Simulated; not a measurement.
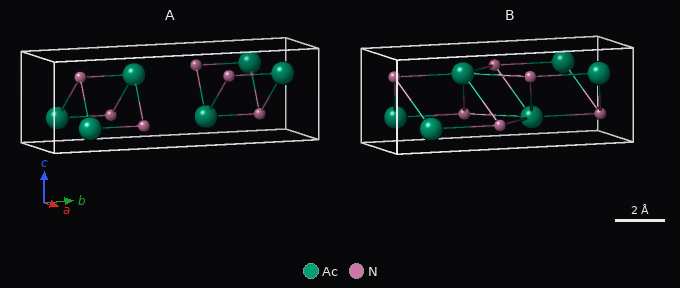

Two geometries of a crystal of AcN (built on the CrB type) (coarse preliminary run), drawn at one scale. One is the start of a relaxation, the other its converged end. The picture is a ball-and-stick view of the conventional cell (2 times the calculation's cell), seen slightly off an axis. Lengths and directions refer to the drawn axes.

Computed with DFT PBEsol, scalar-relativistic, plane waves, PAW. Set-up: plane-wave cutoff 600 eV; k-point mesh 6 × 6 × 6; occupations gaussian; smearing width 0.05 eV; no spin polarisation; cell relaxed at fixed volume; force threshold 0.04 eV/Å; at most 40 steps.

Which geometry has the lower energy?

Structure A is the relaxed one. After 7 accepted moves (9 points after the start) the energy has fallen by 1106 meV per atom. Largest force component: 2.2 eV/Å at the start, 0.03 eV/Å at the end. Pressure: −9.53 GPa at the start and 1.56 GPa at the end. The line search rejected the trial step at point 7 of the run. The SCF was repeated once at an unchanged geometry on a basis and grid sized afresh for the cell, which shifted the energy by 0.1 meV per atom at most. The largest moves relative to the cell, 1.14 Å, are those of N atoms. By element the largest moves are N 1.14 Å, Ac 0.11 Å. The drawn cell changes at constant volume: a 3.983 → 3.674 Å (−7.8 %), b 10.526 → 11.777 Å (+11.9 %), c 3.925 → 3.803 Å (−3.1 %). Among the contacts that change: Ac–N 2.969 → 3.949 Å, Ac–N 3.060 → 2.393 Å, Ac–N 2.924 → 2.660 Å, Ac–Ac 3.561 → 3.769 Å. Bonds break: Ac–N (2.97 → 3.95 Å). Among the angles between lasting bonds that change: N–Ac–N 107.0° → 83.7°, Ac–N–Ac 73.0° → 96.3°, N–Ac–N 146.0° → 167.4°. The space group stays Cmcm (No. 63). Cost: 35 s on 4 threads of Arm Neoverse V2, with other jobs on the host, peak memory 0.71 GiB.
